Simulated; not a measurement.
# Y: single-point calculation

Y (P6₃/mmc, 4 atoms in the cell), computed with DFT, PBE, plane waves, PAW, no spin polarisation.

Figures and captions count atoms from 1; the log counts them from 0 in places.

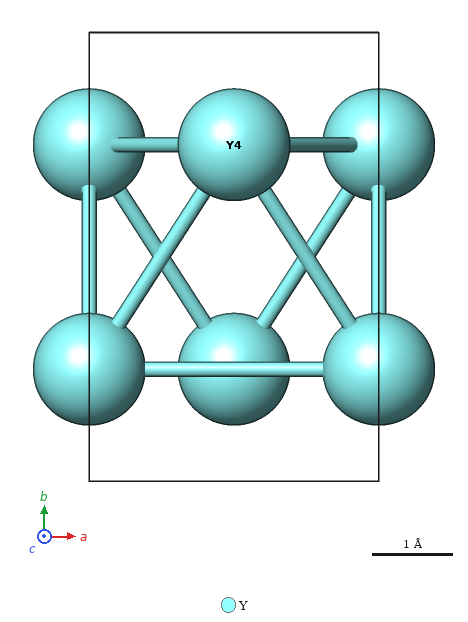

**Figure 1.** The structure (ball-and-stick view of the cell of the calculation, along the c axis; atoms are numbered from 1 in the order of the input). Near neighbours in the crystal (not all of them lie inside the picture): Y has 12 Y at 3.54 to 3.66 Å.

### The input
```yaml
crystal:
  lattice:
    - [-1.8290090914, 3.1679366739, 0.0]
    - [0.0, 0.0, 5.673391259]
    - [5.4870272744, 3.1679366739, 0.0]
  atoms:
    - { symbol: "Y", position: [0.5, 0.25, 0.166666667] }
    - { symbol: "Y", position: [0.0, 0.25, 0.666666667] }
    - { symbol: "Y", position: [0.0, 0.75, 0.333333333] }
    - { symbol: "Y", position: [0.5, 0.75, 0.833333333] }
kpoints:
  mp_grid: { grid: [15, 10, 9] }
scf:
  occupations: { method: fermi_dirac, width: 0.05 }
hamiltonian:
  xc: pbe
  pseudopotentials: { kind: paw }
output:
  forces: true
  stress: true
  eigenvalues: true
```

Machine: 2 threads of Arm Neoverse V1, 24 GiB of memory available, shared host.

Run as:
```bash
dft run input.yaml --threads 2 --pin off --max-ram 5120MiB --backend cpu --events-out ev --progress --plain --runs-dir out
```

### Output
```
Engine: dft, aarch64-unknown-linux-gnu
Pseudopotentials: kind: paw
Pseudopotential: Y, paw, valence charge 11, recommended cutoff 420 eV (normal), Y.paw
Functional definition: PBE
  parameter kappa = 0.804
  parameter beta = 0.06672455060314922
  exchange = pbe_x(kappa = kappa, mu = beta*pi^2/3)
  correlation = pbe_c(beta = beta)
Crystal: 4 atoms, lattice volume = 131.491 Å³
Basis set: ecut = 420 eV, 2567 PW (Γ), exchange–correlation on 50×80×90 points (8 copies of the dense FFT grid, shifted against one another)
Bands: 27, of which v1, the nominal top of the filled ones, is band 22 counted from 1 (21 counted from 0)
Symmetry: 16 space group operations
Space group: P63/mmc (ITA 194), of the structure as read, at distance tolerance 5.1e-5 Å
k-points: 240 of 1350
Non-local potential: Y, projectors of the file, l = 0: 3, l = 1: 2, l = 2: 2, l = 3: 1
PAW form: soft (Blöchl's): semilocal exchange-correlation on the pseudo side does not see the compensation charge
PAW one-centre angular grid: Y, 590 points (default); XC on 64 Gauss nodes
Initial density: superposition of atomic densities (neutral atoms: chi_scale 0, normalization atom), corrected by the library's trained network
Initial wavefunctions: pseudopotential atomic-orbital guess
Functional: x = pbe(κ = 0.804, μ = 0.2195149727645171), c = pbe(β = 0.06672455060314922)
SCF iter   1: F=—  HF=-15394.704030 eV  |F-HF|=—  |Δ(HF+E_count)|=         —  Δρ=1.63e-3  dr2=2.59e-3  ethr=1.77e-3  ⟨swp⟩=5.5  Hψ=27454  notcnv=0
preconditioner: auto → Kerker (q_TF=auto, 2.273 Å⁻¹)  [metal: Δε(μ)=0.001 eV  Ē_g=2.137 eV  σ=0.050 eV  W_gap=0.00  n_scr=34 (ndim 8)  ℏωp=11.2 eV  f_vac=0.000  D(μ)=7.89/eV (n_scr^D=72)]
SCF iter   2: F=—  HF=-15394.704116 eV  |F-HF|=—  |Δ(HF+E_count)|=   8.66e-5  Δρ=1.06e-3  dr2=1.27e-3  ethr=5.88e-6  ⟨swp⟩=2.2  Hψ=12151  notcnv=0
SCF iter   3: F=—  HF=-15394.704744 eV  |F-HF|=—  |Δ(HF+E_count)|=   6.27e-4  Δρ=1.28e-4  dr2=1.78e-5  ethr=2.88e-6  ⟨swp⟩=2.5  Hψ=9780  notcnv=0
SCF iter   4: F=—  HF=-15394.704739 eV  |F-HF|=—  |Δ(HF+E_count)|=   4.35e-6  Δρ=5.28e-5  dr2=1.95e-6  ethr=4.04e-8  ⟨swp⟩=2.8  Hψ=12299  notcnv=0  defer=1
iter 5 did not close the SCF: its close was put off for the readings that it lacked (scf_convergence_deferred on its scf_iter line)
SCF iter   5: F=-15394.704742 eV  HF=-15394.704742 eV  |F-HF|=4.73e-10  |Δ(HF+E_count)|=   2.26e-6  Δρ=6.75e-6  dr2=5.53e-8  ethr=4.44e-9  ⟨swp⟩=2.9  Hψ=11702  notcnv=0  defer=1
SCF iter   6: F=-15394.704742 eV  HF=-15394.704742 eV  |F-HF|=5.09e-11  |Δ(HF+E_count)|=   5.46e-9  Δρ=1.26e-6  dr2=1.58e-9  ethr=1.26e-10  ⟨swp⟩=1.9  Hψ=20558  notcnv=0
SCF 1 converged in 6 iterations: F = -15394.704742 eV  dr2 = 1.58e-9
  greatest PAW one-centre occupation: 0.994 electrons in one spin orbital (limit 2), on the Y atom at site 3 (counted from 0), in its partial waves of l = 0
SCF converged after 6 iterations
Free energy (F): -15394.704742 eV
Harris-Foulkes:  -15394.704742 eV  (|F-HF|=5.09e-11)
Internal energy: -15394.640047 eV  (E = F + TS)
E sigma→0 (E₀):  -15394.672395 eV
Entropy (-TS):   -0.064694 eV (-16.174 meV/atom)
Fermi energy:    9.318809 eV
--- Per-component energies (eV) ---
  E_band       = -488.015245
  E_kinetic    = 1217.630549
  E_local      = -2459.210319  (includes V_loc(G=0)·N_el)
  E_nonlocal   = 200.477876
  E_hartree    = 779.978260
  E_xc         = -691.460755
  E_vxc        = -793.758949  (∫ρ·V_xc dr)
  E_paw        = -11301.434374  (= ΣΔE_a)
  E_vpaw       = -213.111150  (= ΣTr[D̂ρ^β])
  E_aug_tail   = 0.000013  (compensation charges beyond the density's cutoff)
  E_ewald      = -3140.621297
  E_smearing   = -0.064694  (= −TS)
  E_closure    = 0.000000  (closes the sum)
  Σ components = -15394.704742   (vs F -15394.704742, Δ=0.00e0)
--- Forces (eV/Å), atoms counted from 1 ---
  atom   1  Y      0.00014121     0.00008153     0.00000000
  atom   2  Y      0.00014121     0.00008153     0.00000000
  atom   3  Y     -0.00014121    -0.00008153    -0.00000000
  atom   4  Y     -0.00014121    -0.00008153    -0.00000000
  max |Σ_I F_I| component: 4.34e-19 eV/Å
--- Stress (GPa, compression-positive) ---
       -0.029319       0.002531       0.000000
        0.002531      -0.032242      -0.000000
        0.000000      -0.000000       0.084067
  P = ⅓ Tr σ = 0.0075 GPa (0.075 kbar)
--- Band table (eV; the first three rows and the last of 240) ---
  k-point 0: bands = ["-33.3327", "-33.2735", "-33.2558", "-33.2483", "-13.6281", "-13.5143", "-13.4075", "-13.3754", "-13.2678", "-13.1780", "-13.1533", "-13.1532", "-13.1110", "-13.0588", "-13.0587", "-13.0185", "4.6785", "7.4975", "7.6562", "8.1434", "8.5283", "9.1846", "10.2765", "10.7443", "10.7639", "11.0559", "11.0560"]
  k-point 1: bands = ["-33.3312", "-33.2760", "-33.2553", "-33.2478", "-13.6226", "-13.5034", "-13.3978", "-13.3888", "-13.2646", "-13.1675", "-13.1641", "-13.1570", "-13.1093", "-13.0702", "-13.0600", "-13.0212", "4.7434", "7.4779", "7.5583", "8.2311", "8.5690", "9.2171", "10.2050", "10.7718", "10.7866", "10.8706", "11.1164"]
  k-point 2: bands = ["-33.3267", "-33.2825", "-33.2540", "-33.2471", "-13.6063", "-13.4719", "-13.4218", "-13.3695", "-13.2552", "-13.1951", "-13.1678", "-13.1426", "-13.1043", "-13.1028", "-13.0638", "-13.0295", "4.9343", "7.0887", "7.7323", "8.3750", "8.6891", "9.3001", "10.0087", "10.5307", "10.8532", "10.8541", "11.1655"]
  k-point 239: bands = ["-33.2614", "-33.2614", "-33.2608", "-33.2608", "-13.5638", "-13.5638", "-13.5616", "-13.5616", "-13.2032", "-13.2032", "-13.1901", "-13.1901", "-13.1667", "-13.1667", "-13.1583", "-13.1583", "7.6827", "7.6827", "7.7184", "7.7184", "9.4138", "9.4138", "9.4243", "9.4243", "10.6264", "10.6264", "10.6784"]
```

### Results in brief

```json
{"quantity": "outcome", "value": "converged"}
{"quantity": "space group (tolerance 0.01 Å)", "value": "P6₃/mmc (194)"}
{"quantity": "electrons treated", "value": "44"}
{"quantity": "free energy", "value": "−15394.7047 eV"}
{"quantity": "Fermi energy", "value": "9.319 eV"}
{"quantity": "pressure", "value": "0.01 GPa"}
{"quantity": "largest force (length of the vector)", "value": "under 0.001 eV/Å"}
{"quantity": "wall time", "value": "23 s (CPU time 45 s)"}
{"quantity": "peak memory", "value": "0.8 GiB"}
```

### Remarks

Settings chosen away from the usual ones: kpoints.mp_grid.grid = [15, 10, 9].
